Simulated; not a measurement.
```xyz
10

Cu   -0.0878   -0.3152    0.1521
As   -0.0975   -0.3374    2.4728
H     1.1876   -0.1285    3.2421
H    -0.5588   -1.5643    3.2266
H    -0.9292    0.6660    3.2397
C    -0.0786   -0.3023   -1.7528
C     0.2111    0.7559   -2.5274
H    -0.3251   -1.2220   -2.3104
H     0.4768    1.7384   -2.1152
H     0.2015    0.7095   -3.6274
```

Geometry: PBE0-D4/def2-SVP.

Computed with RKS PBE0-D4/def2-TZVP.

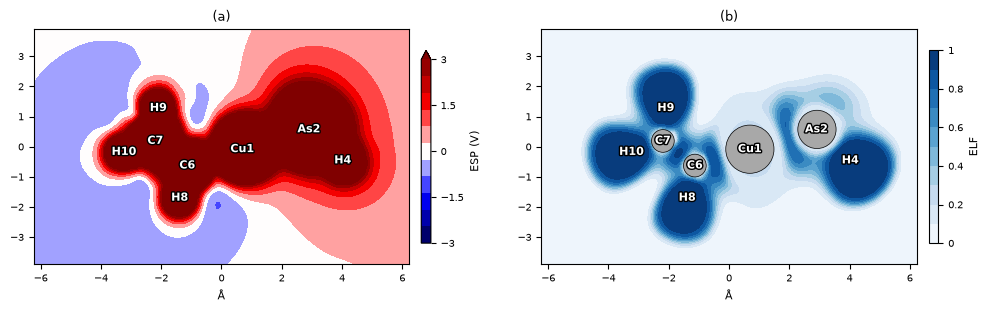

C2H6AsCu (Cu(AsH3)(vinyl)). (a) electrostatic potential; (b) electron localisation function on the plane of atoms Cu1, As2 and H4. Grey discs cover the atomic cores in the ELF map.

### Read the bonding off the picture.

Atoms in the plane: Cu, As, H and C. C–C (1.34 Å): the ELF peaks at about 0.95 between the atoms (a multiple bond). C–Cu (1.90 Å): the ELF peaks at about 0.90 in the valence shell of C, 0.5 Å from its nucleus, and is about 0.35 at the midpoint. Cu–As (2.32 Å): the ELF peaks at about 0.75 between the atoms. C–H (1.10 Å): the ELF climbs to about 1 towards the hydrogen, as it does in any bond to H; a covalent bond by its length. As–H (1.51 Å): the ELF climbs to about 1 towards the hydrogen. Outside the dense part of the molecule the potential is most negative (−0.8 V) near H8.

Time and hardware: the PBE0-D4/def2-TZVP single point behind this (10 atoms in its input) took 3.4 s (wall time) on 4 threads of Arm Neoverse V2. Command: `dft run in.yaml --threads 4 --pin off --events-out ev --progress --plain --max-ram 3916MiB`. The host was shared, and the program was a development build.
